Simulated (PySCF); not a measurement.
## Electronic structure of C₄H₈O₂SSi in real space

```xyz
16

O    -2.8781    1.2550    0.7765
C    -1.8185    0.8202    0.4075
C    -0.8498    1.5922   -0.4757
O     0.4099    0.9810   -0.4906
C     0.3104   -0.4451   -0.5963
C     1.6996   -1.0174   -0.3974
S     2.3355   -0.6812    1.2751
Si   -1.0359   -0.9193    0.6932
H    -1.2866    1.6202   -1.4887
H    -0.7150    2.6181   -0.1266
H    -0.0116   -0.6973   -1.6227
H     1.6816   -2.1003   -0.5038
H     2.4051   -0.5889   -1.1104
H     2.1722    0.6346    1.1889
H    -0.5393   -1.0619    2.0518
H    -1.8870   -2.0008    0.2103
```

Geometry: GFN2-xTB.

The calculation used PySCF 2.14.0, CAM-B3LYP/def2-SVPD, SCF density, gas phase.

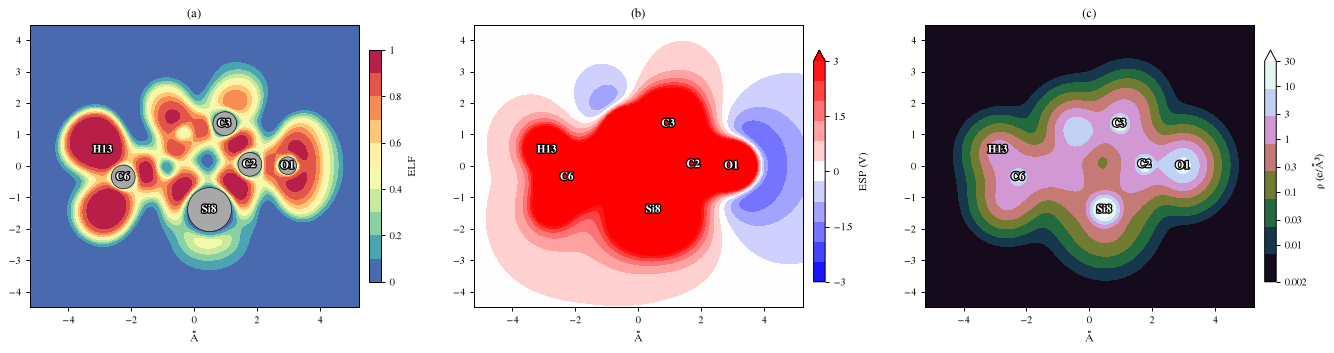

Figure 1. (a) electron localisation function; (b) electrostatic potential; (c) total electron density on the plane of atoms O1, C2 and C3. Grey discs cover the atomic cores in the ELF map.

### What does the map show?

The plane passes through O, C, Si and H nuclei.
C–O (1.20 Å): ρ is about 3.4 e/Å³ halfway; the ELF peaks at about 0.90 between the atoms: a short, multiple covalent bond.
C–C (1.52 Å): the density is about 1.7 e/Å³ at the midpoint; the ELF peaks at about 0.95 between the atoms; a covalent bond.
C–Si (1.93 Å): ρ at the midpoint is about 0.92 e/Å³; the ELF peaks at about 1 between the atoms: localised, covalent bonding.
C–H (1.09 Å): ρ is about 2 e/Å³ halfway; the ELF climbs to about 1 towards the hydrogen, as it does in any bond to H (a covalent bond by its length).
The ELF also peaks beside O1 and O4, away from the bonds: lone-pair regions.
In this plane, outside the dense part of the molecule, the potential is most negative (−1.8 V) near O1.

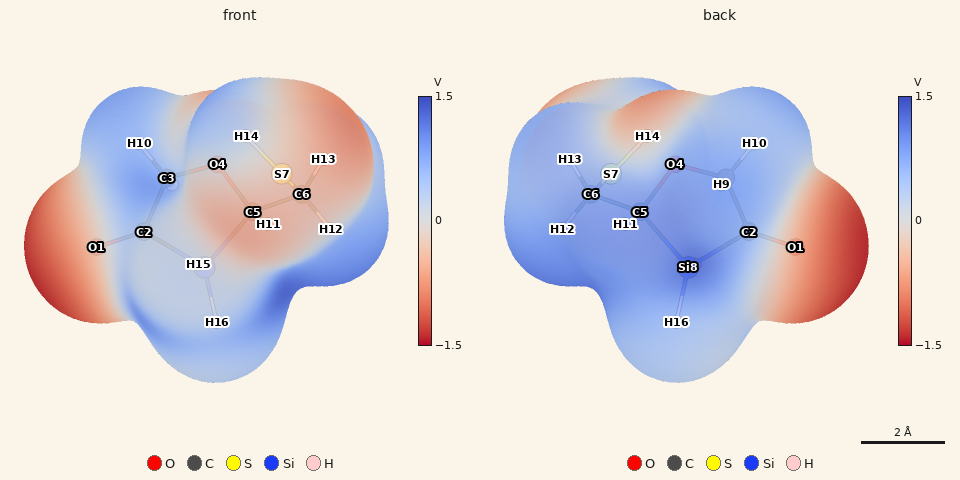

Figure 2. The molecular electrostatic potential painted on the density surface at 0.001 e/bohr³, seen from the front and from behind; red is negative and blue positive.

### Which sites attract a positive test charge, and which a negative one?

A positive charge is drawn to the negative regions and a negative charge to the positive ones. The most negative region (about −1.4 V, or −32 kcal/mol for a unit charge) lies over O1, the most positive (about +1.2 V, or +28 kcal/mol for a unit charge) over C2 and Si8. O1 is a likely acceptor of a hydrogen bond.

The TDDFT CAM-B3LYP/def2-SVPD run behind this (16 atoms in its input) took 80 s (wall time) on one thread of Arm Neoverse V2, with a peak memory of 1 GiB. The host was shared, so the time is rough.
